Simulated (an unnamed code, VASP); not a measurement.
# Co (Co(0001)): VASP beside the unnamed code

One calculation is typed for both programs; each brings its own data sets and cutoff. How far apart do they land?

Method: plane waves, with VASP 6.6.1 beside it; single point at PBE, in the unnamed code.

**1. Set-up**

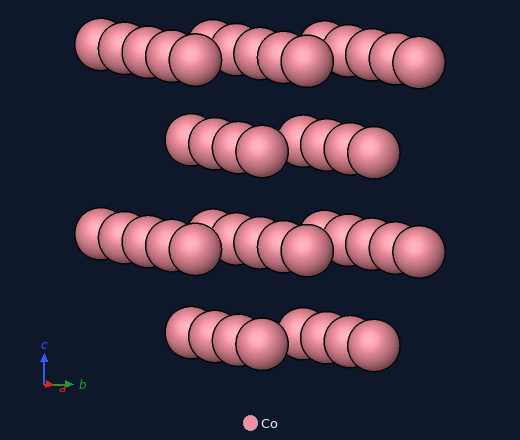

Start, viewed from the side, with the c axis up; cobalt pink. 4×2×1 cells are drawn. Some periodic images of atoms are drawn too.

The cell holds 4 atoms: 4 Co. Cell: a = 2.489 Å, b = 2.489 Å, c = 21.042 Å, α = 90.0°, β = 90.0°, γ = 60.0°. It derives from Co. As first built, before any earlier steps moved the atoms: 4 layers of hcp Co, cut at this functional's lattice. Vacuum lies along c.

Structure file:

```xyz
4
Lattice="2.4892 0.0000 0.0000 1.2446 2.1557 0.0000 0.0000 0.0000 21.0421" Properties=species:S:1:pos:R:3
Co    2.4892    1.4372    7.5000
Co    0.0000    0.0000    9.5140
Co    2.4892    1.4372   11.5725
Co    0.0000    0.0000   13.5150
```

**2. VASP: single point, PBE**

With cell and atoms fixed, the geometry can't cause a difference; cores, projectors, grids and the points listed under the comparison can.

Lines of VASP's logs that name or quote its potential files are left out.

Contents of INCAR:

```
SYSTEM = Co
PREC = Normal
ENCUT = 440
EDIFF = 1E-06
NELM = 120
ISMEAR = 1
SIGMA = 0.15
LREAL = .FALSE.
ALGO = Fast
GGA = PE
NBANDS = 31
ISPIN = 2
MAGMOM = 2 2 2 2
LASPH = .TRUE.
LMAXMIX = 4
LORBIT = 11
LWAVE = .FALSE.
LCHARG = .FALSE.
KPAR = 8
IDIPOL = 3
LDIPOL = .TRUE.
DIPOL = 0.5 0.5 0.5
LVHAR = .TRUE.
LVACPOTAV = .TRUE.
```

Contents of POSCAR:

```
Co
1.0
    2.4892217854      0.0000000000      0.0000000000
    1.2446108927      2.1557293018      0.0000000000
    0.0000000000      0.0000000000     21.0421269404
Co
4
Selective dynamics
Direct
    0.6666666700      0.6666666700      0.3564278500  F F F
    0.0000000000      0.0000000000      0.4521426200  F F F
    0.6666666700      0.6666666700      0.5499670084  T T T
    0.0000000000      0.0000000000      0.6422816307  T T T
```

Contents of KPOINTS:

```
Automatic mesh
0
Gamma
12 12 1
0 0 0
```

The projector-augmented-wave data sets are Co (PBE family, release 64).

Run with:

```bash
$ mpirun -np 8 vasp_std
```

Numbers of over 12 decimals in the logs are rounded to 6 here.

Output:

```text
[banner, memory and clock lines left out]
running    8 mpi-ranks, on    1 nodes
 distrk:  each k-point on    1 cores,    8 groups
 distr:  one band on    1 cores,    1 groups

 POSCAR found type information on POSCAR Co
 POSCAR found :  1 types and       4 ions
|                                                                             |
|           W    W    AA    RRRRR   N    N  II  N    N   GGGG   !!!           |
|           W    W   A  A   R    R  NN   N  II  NN   N  G    G  !!!           |
|           W    W  A    A  R    R  N N  N  II  N N  N  G       !!!           |
|           W WW W  AAAAAA  RRRRR   N  N N  II  N  N N  G  GGG   !            |
|           WW  WW  A    A  R   R   N   NN  II  N   NN  G    G                |
|           W    W  A    A  R    R  N    N  II  N    N   GGGG   !!!           |
|                                                                             |
|     For optimal performance we recommend to set                             |
|       NCORE = 2 up to number-of-cores-per-socket                            |
|     NCORE specifies how many cores store one orbital (NPAR=cpu/NCORE).      |
|     This setting can greatly improve the performance of VASP for DFT.       |
|     The default, NCORE=1 might be grossly inefficient on modern             |
|     multi-core architectures or massively parallel machines. Do your        |
|     Unfortunately you need to use the default for GW and RPA                |
|     calculations (for HF NCORE is supported but not extensively tested      |
|     yet).                                                                   |
|                                                                             |

 LDA part: xc-table for (Slater+PW92), standard interpolation
 POSCAR, INCAR and KPOINTS ok, starting setup
 FFT: planning ... GRIDC
 FFT: planning ... GRID_SOFT
 FFT: planning ... GRID
 WAVECAR not read
 entering main loop
       N       E                     dE             d eps       ncg     rms          rms(c)
DAV:   1     0.239624961177E+03    0.23962E+03   -0.14467E+04  2356   0.109E+03
DAV:   2    -0.162523754999E+02   -0.25588E+03   -0.23657E+03  2391   0.261E+02
DAV:   3    -0.304436545436E+02   -0.14191E+02   -0.13722E+02  2706   0.892E+01
DAV:   4    -0.306312109244E+02   -0.18756E+00   -0.18747E+00  2640   0.112E+01
DAV:   5    -0.306377051126E+02   -0.64942E-02   -0.64940E-02  3638   0.136E+00    0.204E+01
RMM:   6    -0.373476416330E+02   -0.67099E+01   -0.36493E+01  2689   0.575E+01    0.400E+01
RMM:   7    -0.344041621990E+02    0.29435E+01   -0.99270E+00  2713   0.268E+01    0.370E+01
RMM:   8    -0.572606649518E+02   -0.22857E+02   -0.44720E+00  2839   0.187E+01    0.572E+01
RMM:   9    -0.278879779988E+02    0.29373E+02   -0.18550E+00  2740   0.124E+01    0.227E+01
RMM:  10    -0.307616838763E+02   -0.28737E+01   -0.43253E+00  2880   0.177E+01    0.331E+01
RMM:  11    -0.259117344523E+02    0.48499E+01   -0.22630E+00  2834   0.139E+01    0.162E+01
RMM:  12    -0.255100051517E+02    0.40173E+00   -0.66359E-01  2820   0.589E+00    0.575E+00
RMM:  13    -0.256711678630E+02   -0.16116E+00   -0.17422E-01  2710   0.335E+00    0.399E+00
RMM:  14    -0.259024798688E+02   -0.23131E+00   -0.34447E-01  2955   0.294E+00    0.247E+00
[...]
RMM:  29    -0.267088152621E+02   -0.70315E-03   -0.36111E-05  2829   0.212E-02    0.149E-02
RMM:  30    -0.267091184092E+02   -0.30315E-03   -0.10643E-05  2480   0.135E-02    0.106E-02
RMM:  31    -0.267093166053E+02   -0.19820E-03   -0.69971E-06  2313   0.891E-03    0.961E-03
RMM:  32    -0.267094132519E+02   -0.96647E-04   -0.35460E-06  2230   0.619E-03    0.845E-03
RMM:  33    -0.267094261151E+02   -0.12863E-04   -0.99620E-07  2073   0.434E-03    0.668E-03
RMM:  34    -0.267094334021E+02   -0.72870E-05   -0.83151E-07  1996   0.350E-03    0.574E-03
RMM:  35    -0.267094344592E+02   -0.10571E-05   -0.21547E-07  1920   0.242E-03    0.403E-03
RMM:  36    -0.267094349794E+02   -0.52014E-06   -0.12132E-07  1741   0.173E-03
|                                                                             |
|           W    W    AA    RRRRR   N    N  II  N    N   GGGG   !!!           |
|           W    W   A  A   R    R  NN   N  II  NN   N  G    G  !!!           |
|           W    W  A    A  R    R  N N  N  II  N N  N  G       !!!           |
|           W WW W  AAAAAA  RRRRR   N  N N  II  N  N N  G  GGG   !            |
|           WW  WW  A    A  R   R   N   NN  II  N   NN  G    G                |
|           W    W  A    A  R    R  N    N  II  N    N   GGGG   !!!           |
|                                                                             |
|     Did not find any points to average over, which means that no vacuum     |
|     field-free region was found. Please increase the size of  your cell     |
|     in the dimension of the dipole correction to obtain accurate            |
|     workfunction values.                                                    |
|                                                                             |

   1 F= -.26709435E+02 E0= -.26710555E+02  d E =0.336053E-02  mag=     6.7952
```

Hardware: 8 MPI ranks of Intel Xeon 6975P-C (Granite Rapids), shared host.

From OUTCAR (step 2):

```text
ion  position               nearest neighbor table
   1  0.667  0.667  0.356-   2 2.47   2 2.47   2 2.47
   2  0.000  0.000  0.452-   1 2.47   1 2.47   1 2.47   3 2.51   3 2.51   3 2.51
   3  0.667  0.667  0.550-   4 2.42   4 2.42   4 2.42   2 2.51   2 2.51   2 2.51
   4  0.000  0.000  0.642-   3 2.42   3 2.42   3 2.42

  LATTYP: Found a hexagonal cell.
 ALAT       =     2.4892217854
 C/A-ratio  =     8.4532953487

 Subroutine GETGRP returns: Found  6 space group operations
 (whereof  6 operations were pure point group operations)

The static configuration has the point symmetry C_3v.

 Found     19 irreducible k-points:

   k-points           NKPTS =     19   k-points in BZ     NKDIM =     19   number of bands    NBANDS=     31

   dimension x,y,z NGX =    14 NGY =   14 NGZ =  108
   dimension x,y,z NGXF=    28 NGYF=   28 NGZF=  216

   ENCUT  =  440.0 eV  32.34 Ry    5.69 a.u.   4.26  4.26 35.99*2*pi/ulx,y,z

   NELECT =      36.0000    total number of electrons

 k-points in reciprocal lattice and weights: Automatic mesh
   0.00000000  0.00000000  0.00000000       0.007
   0.08333333 -0.00000000  0.00000000       0.042
   0.16666667 -0.00000000  0.00000000       0.042
   0.25000000 -0.00000000  0.00000000       0.042
   0.33333333 -0.00000000  0.00000000       0.042
   0.41666667 -0.00000000  0.00000000       0.042
   0.50000000 -0.00000000  0.00000000       0.021
   0.16666667  0.08333333  0.00000000       0.042
   0.25000000  0.08333333  0.00000000       0.083
[...]
-0.41666667  0.25000000  0.00000000       0.083
  -0.33333333  0.33333333  0.00000000       0.014

 dipolmoment           0.000000      0.000000     -0.001873 electrons x Angstroem

 average (electrostatic) potential at core
       1 -87.5160       2 -87.6225       3 -87.6382       4 -87.5119

 E-fermi :   1.0215

 spin component 1
 k-point     1 :       0.0000    0.0000    0.0000
  band No.  band energies     occupation
    ...
     20      -0.0505      1.00000
     21      -0.0505      1.00000
     22       0.0621      1.00000
     23       0.0621      1.00000
     24       0.1981      1.00000
     25       1.1945     -0.03459
     26       5.6964      0.00000
     27       5.7714      0.00000
     28       7.1286      0.00000
     29       8.0064      0.00000
    ...

 k-point     2 :       0.0833   -0.0000    0.0000
  band No.  band energies     occupation
    ...
     20      -0.4187      1.00000
     21      -0.1823      1.00000
     22      -0.0514      1.00000
     23       0.0796      1.00000
     24       0.8670      1.02802
     25       1.9356     -0.00000
     26       5.9232      0.00000
     27       5.9809      0.00000
     28       7.3565      0.00000
     29       8.1796      0.00000
    ...

 k-point     3 :       0.1667   -0.0000    0.0000
  band No.  band energies     occupation
    ...
     19      -0.5175      1.00000
     20      -0.4901      1.00000
     21      -0.0561      1.00000
     22       0.1178      1.00000
     23       0.1628      1.00000
     24       1.7922     -0.00000
     25       3.2475     -0.00000
     26       6.5621      0.00000
     27       6.6406      0.00000
     28       8.0392      0.00000
    ...

 k-point     4 :       0.2500   -0.0000    0.0000
  band No.  band energies     occupation
    ...
     19      -0.3958      1.00000
     20      -0.3952      1.00000
     21      -0.0488      1.00000
     22       0.1582      1.00000
     23       0.7475      1.01342
     24       2.8703     -0.00000
     25       4.7934      0.00000
     26       7.5469      0.00000
     27       7.7845      0.00000
     28       9.1702      0.00000
    ...

 k-point     5 :       0.3333   -0.0000    0.0000
  band No.  band energies     occupation
    ...
     18      -0.1275      1.00000
     19      -0.1153      1.00000
     20      -0.0470      1.00000
     21       0.0440      1.00000
     22       0.2159      1.00000
     23       1.6352     -0.00000
     24       4.1009      0.00000
     25       6.5355      0.00000
     26       8.7247      0.00000
     27       9.3704      0.00000
    ...

 k-point     6 :       0.4167   -0.0000    0.0000
  band No.  band energies     occupation
    ...
     17       0.1343      1.00000
     18       0.2189      1.00000
     19       0.3197      1.00000
     20       0.3689      1.00000
     21       0.9043      0.98517
     22       1.0823      0.18652
     23       2.8426     -0.00000
     24       4.9227      0.00000
     25       7.8955      0.00000
     26       8.0912      0.00000
    ...

  Total       -1.4352197     -1.4352197     -0.7881265      0.0000000     -0.0000000      0.0000000
  in kB      -20.3648638    -20.3648638    -11.1830191      0.0000000     -0.0000000      0.0000000
  external PRESSURE =     -17.3042489 kB  Pullay stress =       0.0000000 kB

  energy-cutoff  :      440.00
  volume of cell :      112.91
      direct lattice vectors                 reciprocal lattice vectors
     2.489221785  0.000000000  0.000000000     0.401731981 -0.231940068  0.000000000
     1.244610893  2.155729302  0.000000000     0.000000000  0.463880135  0.000000000
     0.000000000  0.000000000 21.042126940     0.000000000  0.000000000  0.047523713

 POSITION                                       TOTAL-FORCE (eV/Angst)
 -----------------------------------------------------------------------------------
      2.48922      1.43715      7.50000         0.000000      0.000000      0.413993
      0.00000      0.00000      9.51404        -0.000000      0.000000     -0.450152
      2.48922      1.43715     11.57248         0.000000     -0.000000      0.018166
      0.00000      0.00000     13.51497         0.000000     -0.000000      0.017993
 -----------------------------------------------------------------------------------
    total drift:                                0.000000      0.000000     -0.006297

  FREE ENERGIE OF THE ION-ELECTRON SYSTEM (eV)
  ---------------------------------------------------
  free  energy   TOTEN  =       -26.7094349794 eV

  energy  without entropy=      -26.7127955064  energy(sigma->0) =      -26.71055516

 vacuum level on the upper side and lower side of the slab         5.934         5.994

 total charge
# of ion       s       p       d       tot
------------------------------------------
    1        0.479   0.403   7.228   8.110
    2        0.485   0.514   7.256   8.255
    3        0.493   0.531   7.268   8.292
    4        0.488   0.419   7.244   8.150
--------------------------------------------------
tot          1.944   1.867  28.995  32.807

 magnetization (x)
# of ion       s       p       d       tot
------------------------------------------
    1       -0.012  -0.044   1.801   1.745
    2       -0.013  -0.051   1.768   1.704
    3       -0.013  -0.051   1.757   1.692
    4       -0.012  -0.044   1.784   1.728
--------------------------------------------------
tot         -0.050  -0.190   7.110   6.869

[... 6 further parts left out ...]
```

(Continued in part 2 of 2.)

[Lines on the potential files, build, host, timing and source positions are cut from VASP's logs without a mark.]

[Logs are printed without paths, hosts, clocks, repeated set-up lines and the standing remarks that a program may print on its own settings, such as how far it seeks lower states.]

[Hosts, paths, dates, database ids (printed as entryN), source tags and the programs' standing remarks are cut or masked in the printed files.]
